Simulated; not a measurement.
# SiH− (quintet): trial inputs and their diagnosis

2 inputs are run for SiH− (quintet) as typed; the log has to tell whether the result can be used and what must change.

The runs use an electronic-structure code, Gaussian basis; the settings change from run to run.

19 further runs of the same task are left out: 9 that didn't finish, 10 set aside as unsound or not needed. Runs told in other sessions of the task aren't counted.

### Step 1. The geometry

The geometry is a PBE0/def2-TZVPD stationary point (not a proven minimum) of the parent state, kept for this charge and spin.

2 atoms, charge -1, spin multiplicity 5.

Atoms are counted from 1 here; the program's logs count them from 0.

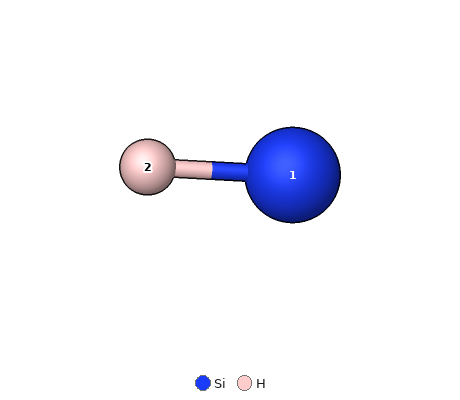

The geometry (silicon blue, hydrogen pink); atoms are numbered from 1 in the order of the file.

### Step 2. Try 1

in.yaml

```yaml
crystal:
  periodic: [false, false, false]
  atoms:
    - {symbol: Si, position_ang: [0.000000, 0.000000, 0.000000]}
    - {symbol: H, position_ang: [0.000000, 0.000000, 1.559400]}
basis:
  gaussian: {orbitals: 6-31G}
total_charge: -1
magnetization: {spin_polarized: false, initial_magnetization: 4}
correlation: {method: ccsd_t, electrons: outside_noble_gas}
accuracy: high
multiplicity: 3
```

The run is started by

```bash
$ dft run in.yaml --threads 1 --pin off --events-out ev --progress --plain --max-ram 2393MiB
```

The program printed:

```text
Error: YAML parse error: error: line 12 column 1: unknown field `multiplicity`, expected one of crystal, accuracy, basis, kpoints, hamiltonian, magnetization, projection, total_charge, correlation, batch, efield, external_charges, scf, relax, neb, saddle, md, ramp, phonons, dielectric, real_time, elastic, magnetic_configurations, gw, evaluate, workflow, output, checkpoint, execution
  --> <input>:12:1
   |
10 | correlation: {method: ccsd_t, electrons: outside_noble_gas}
11 | accuracy: high
12 | multiplicity: 3
   | ^ unknown field `multiplicity`, expected one of crystal, accuracy, basis, kpoints, hamiltonian, magnetization, projection, total_charge, correlation, batch, efield, external_charges, scf, relax, neb, saddle, md, ramp, phonons, dielectric, real_time, elastic, magnetic_configurations, gw, evaluate, workflow, output, checkpoint, execution
```

Wall time 0.03 s (1 thread of Arm Neoverse V1, shared host).

Diagnosis: The run was refused. The input holds a key that the program doesn't read here. To mend it, remove it or spell it as the reference does.

### Step 3. Try 2

in.yaml

```yaml
crystal:
  periodic: [false, false, false]
  atoms:
    - {symbol: Si, position_ang: [0.000000, 0.000000, 0.000000]}
    - {symbol: H, position_ang: [0.000000, 0.000000, 1.559400]}
basis:
  gaussian: {orbitals: def2-SVPD}
total_charge: -1
magnetization: {spin_polarized: false, initial_magnetization: 4}
correlation: {method: fic_mrcisd_q, electrons: outside_noble_gas, active_space: {window: {electrons: 6, orbitals: 6}, states: [{multiplicity: 5, weights: [1, 1]}], root: 5}}
```

Same command.

The program printed:

```text
Error: the active space averages no state 5, counted from zero
```

Run time: 0.03 s. Hardware: 1 thread of Arm Neoverse V1, shared host.

Diagnosis: The run was refused. The root asked for lies beyond the states averaged. To mend it, average more states or name a lower root.

### Step 4. How the runs ended

| try | level | ended | cause | time |
| --- | --- | --- | --- | --- |
| 1 | CCSD(T) on ROHF/6-31G | refused | the input holds a key that the program doesn't read here | 0.03 s |
| 2 | MRCISD+Q(6,6)/def2-SVPD | refused | the root asked for lies beyond the states averaged | 0.03 s |

2 refused.
